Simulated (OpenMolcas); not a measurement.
**[C2H4]+ (SMILES [CH2][CH2+]) at UHF/ANO-L-MB (RICD fitting, PCM methanol)**

What is the vertical ionisation energy of [C2H4]+ at UHF/ANO-L-MB (RICD fitting, PCM methanol)? 

The results are computed with OpenMolcas 26.06.

## (1) Starting point

[C2H4]+: 6 atoms, total charge +1, spin state doublet. SMILES: `[CH2][CH2+]`. The shape is that of a GFN2-xTB optimisation.

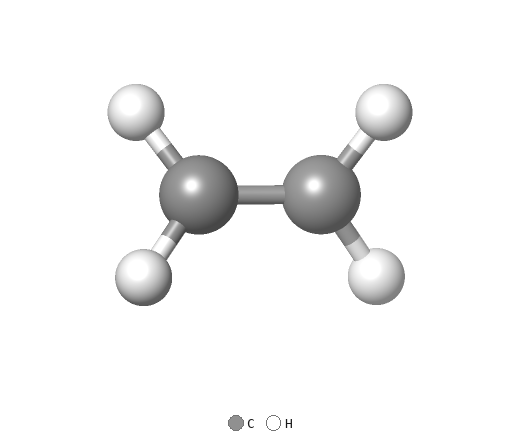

Viewed from a chosen angle; carbon grey, hydrogen white.

## (2) The charge distribution at UHF/ANO-L-MB (RICD fitting, PCM methanol)

struct.xyz

```xyz
6

C     -0.161720    -0.630520    -0.058830
C      0.161070     0.630500     0.058990
H     -1.053630    -1.096470     0.377870
H      0.421130    -1.380370    -0.609050
H      0.716390     1.210870    -0.688350
H     -0.083230     1.265990     0.919370
```

mol.input

```
* C2H4 Hartree-Fock

&GATEWAY
  Coord = struct.xyz
  Basis = ANO-L-MB
  Group = NoSym
  RICD
  RF-Input
  PCM-Model
  Solvent=methanol
  End of RF-Input

&SEWARD

&SCF
  UHF
  Charge = 1
  Spin = 2
  PrOrbitals = 1 2
```

The run is started by

```
$ export MOLCAS_MEM=1860
$ pymolcas mol.input > mol.log
```

The log of the run:

```text
--- Start Module: gateway ---

                                              &GATEWAY

                       available to each process: 1.9 GB of memory, 1 thread

++    Symmetry information:
      ---------------------

                    Character Table for C1

                             E
                    a        1  x, y, xy, Rz, z, xz, Ry, yz, Rx, I
--

++    Basis set information:
      ----------------------

      Basis set label: C.ANO-L...2S1P.

      Electronic valence basis set:
      ------------------
      Associated Effective Charge   6.000000 au
      Associated Actual Charge      6.000000 au
      Nuclear Model: Point charge

      Shell  nPrim  nBasis  Cartesian Spherical Contaminant
         s      14       2        X
         p       9       1        X

      Basis set label: H.ANO-L...1S.

      Electronic valence basis set:
      ------------------
      Associated Effective Charge   1.000000 au
      Associated Actual Charge      1.000000 au
      Nuclear Model: Point charge

      Shell  nPrim  nBasis  Cartesian Spherical Contaminant
         s       8       1        X
--

++    Molecular structure info:
      -------------------------

[... 113 lines left out ...]
      Nuclear repulsion energy =   33.43509626
[... 51 lines left out ...]
++ Convergence information
                               UHF SCF        iterations: Energy and convergence statistics
[... 23 lines left out ...]
       Convergence after  14 Iterations
[... 3 lines left out ...]
 *                                             SCF/KS-DFT Program, Final results                                             *
 *                                                       Final Results                                                       *
[... 130 lines left out ...]
      Title: Natural orbitals
[... 9 lines left out ...]
        6 C2     1s                 13 H5     1s
        7 C2     2s                 14 H6     1s

  Index Energy  Occupation Coefficients ...

    1  -11.6336    2.0000          1 C1     1s     ( 0.700),     6 C2     1s     ( 0.715),

    2  -11.6302    2.0000          1 C1     1s     (-0.715),     6 C2     1s     ( 0.700),
[... 26 lines of this table left out ...]
                                  13 H5     1s     (-0.754),    14 H6     1s     ( 0.754),

--

++    Molecular properties:
      ---------------------

      Charge (e):
                      =    1.0000
      Dipole Moment (debye):
      Origin of the operator (angstrom)=   -0.0003   -0.0000    0.0001
                   X=  2.8738E-03               Y= -3.4545E-03               Z= -3.0724E-03           Total=  5.4435E-03
      Center of Charge (angstrom)
                     X=    0.00034378               Y=   -0.00072705               Z=   -0.00057691
      Quadrupole Moment (debye*angstrom):
      Origin of the operator (angstrom)=   -0.0003   -0.0000    0.0001
                  XX= -1.4879E+01              XY=  1.4301E+00              XZ= -1.1683E+00              YY= -1.0146E+01
                  YZ=  7.8113E-01              ZZ= -1.4887E+01
      In traceless form (debye*angstrom)
                  XX= -2.3624E+00              XY=  2.1452E+00              XZ= -1.7524E+00              YY=  4.7366E+00
                  YZ=  1.1717E+00              ZZ= -2.3742E+00
--

--- Stop Module: scf /rc=_RC_ALL_IS_WELL_ ---
--- Module scf spent 2 seconds ---

.##################.
.# Happy landing! #.
.##################.

    Timing: Wall=3.35 User=2.99 System=0.35
```

Run time: 3.6 s. Hardware: 1 thread of Arm Neoverse V1, shared host; peak memory 0.2 GiB.

Atomic charges (e):

| atom | Mulliken | program's own |
| --- | --- | --- |
| C1 | -0.296 | -0.037 |
| C2 | -0.296 | -0.037 |
| H3 | +0.398 | +0.269 |
| H4 | +0.398 | +0.269 |
| H5 | +0.398 | +0.269 |
| H6 | +0.398 | +0.268 |

## (3) Singlet [C2H4]2+ at the same level

struct.xyz is that of step 2.

mol.input

```
&GATEWAY
 Coord = struct.xyz
 Basis = ANO-L-MB
 Group = NoSym
 RICD
 RF-Input
 PCM-Model
 Solvent=methanol
 End of RF-Input

&SEWARD

&SCF
 Charge = 2
 PrOrbitals = 1 2

&LOCALISATION
 Pipek-Mezey
```

The run is started by

```
$ export MOLCAS_MEM=1860
$ pymolcas mol.input > mol.log
```

The log of the run:

```text
--- Start Module: gateway ---

                                              &GATEWAY

                       available to each process: 1.9 GB of memory, 1 thread

++    Symmetry information:
      ---------------------

                    Character Table for C1

                             E
                    a        1  x, y, xy, Rz, z, xz, Ry, yz, Rx, I
--

++    Basis set information:
      ----------------------

      Basis set label: C.ANO-L...2S1P.

      Electronic valence basis set:
      ------------------
      Associated Effective Charge   6.000000 au
      Associated Actual Charge      6.000000 au
      Nuclear Model: Point charge

      Shell  nPrim  nBasis  Cartesian Spherical Contaminant
         s      14       2        X
         p       9       1        X

      Basis set label: H.ANO-L...1S.

      Electronic valence basis set:
      ------------------
      Associated Effective Charge   1.000000 au
      Associated Actual Charge      1.000000 au
      Nuclear Model: Point charge

      Shell  nPrim  nBasis  Cartesian Spherical Contaminant
         s       8       1        X
--

++    Molecular structure info:
      -------------------------

[... 113 lines left out ...]
      Nuclear repulsion energy =   33.43509626
[... 52 lines left out ...]
++ Convergence information
                                   SCF        iterations: Energy and convergence statistics
[... 20 lines left out ...]
       Convergence after  12 Iterations
[... 3 lines left out ...]
 *                                             SCF/KS-DFT Program, Final results                                             *
 *                                                       Final Results                                                       *
[... 89 lines left out ...]
      Dipole Moment (debye):
[... 24 lines left out ...]
* SCF orbitals

 Pipek-Mezey localisation
 Convergence threshold:   1.0000E-06 (functional)
 Convergence threshold:   1.0000E-02 (gradient)
 Screening threshold  :   1.0000E-10 (orbital rotations)
 Frozen orbitals      :      0
 Orbitals to localise :      7

 CPU  time for localisation procedure:      0.01 seconds

++    Molecular orbitals:
      -------------------

      Title: Final localised MO's

      Molecular orbitals for symmetry species 1: a

      Basis set list:
        1 C1     1s                  8 C2     2px
        2 C1     2s                  9 C2     2py
        3 C1     2px                10 C2     2pz
        4 C1     2py                11 H3     1s
        5 C1     2pz                12 H4     1s
        6 C2     1s                 13 H5     1s
        7 C2     2s                 14 H6     1s

  Index Energy  Occupation Coefficients ...

    1    0.0000    2.0000          6 C2     1s     (-1.001),

    2    0.0000    2.0000          1 C1     1s     ( 1.001),

    3    0.0000    2.0000          2 C1     2s     ( 0.494),     3 C1     2px    ( 0.416),     4 C1     2py    (-0.384),     5 C1     2pz    (-0.256),
                                  12 H4     1s     ( 0.285),

    4    0.0000    2.0000          7 C2     2s     ( 0.494),     9 C2     2py    ( 0.286),    10 C2     2pz    (-0.495),    13 H5     1s     ( 0.285),

    5    0.0000    2.0000          2 C1     2s     (-0.275),     4 C1     2py    (-0.475),     7 C2     2s     (-0.276),     9 C2     2py    ( 0.475),
[... 20 lines of this table left out ...]
   14    0.4897    0.0000          4 C1     2py    ( 1.251),     9 C2     2py    ( 1.254),

--

--- Stop Module: localisation /rc=_RC_ALL_IS_WELL_ ---

.##################.
.# Happy landing! #.
.##################.

    Timing: Wall=3.02 User=2.66 System=0.35
```

It took 3.3 s on 1 thread of Arm Neoverse V1, shared host; peak memory 0.2 GiB.

Atomic charges (e):

| atom | Mulliken | program's own |
| --- | --- | --- |
| C1 | -0.089 | +0.248 |
| C2 | -0.089 | +0.248 |
| H3 | +0.545 | +0.376 |
| H4 | +0.545 | +0.376 |
| H5 | +0.545 | +0.376 |
| H6 | +0.544 | +0.375 |

## (4) Results

At UHF/ANO-L-MB (RICD fitting, PCM methanol):

| quantity | value |
| --- | --- |
| doublet [C2H4]+: total energy | -77.49104 Eh |
| doublet [C2H4]+: HOMO energy (highest over α and β) | -16.81 eV |
| doublet [C2H4]+: LUMO energy (lowest over α and β) | -5.31 eV |
| doublet [C2H4]+: ⟨S²⟩ | 0.761 |
| singlet [C2H4]2+: total energy | -77.00313 Eh |
| singlet [C2H4]2+: HOMO energy | -22.29 eV |
| singlet [C2H4]2+: LUMO energy | -9.75 eV |
| singlet [C2H4]2+: HOMO–LUMO gap | 12.54 eV |
| vertical ionisation energy (to the singlet dication) | 13.277 eV |

What this shows: Removing an electron at fixed nuclei costs 13.28 eV (1281 kJ/mol). The continuum is in equilibrium with both charges, so this lies below a true vertical value in solution, where the slow polarisation stays frozen. The negative HOMO energy of the first species, 16.81 eV, lies 3.54 eV above that difference. Mulliken charges (singlet [C2H4]2+) run from -0.09 on C1 to +0.55 on H4.
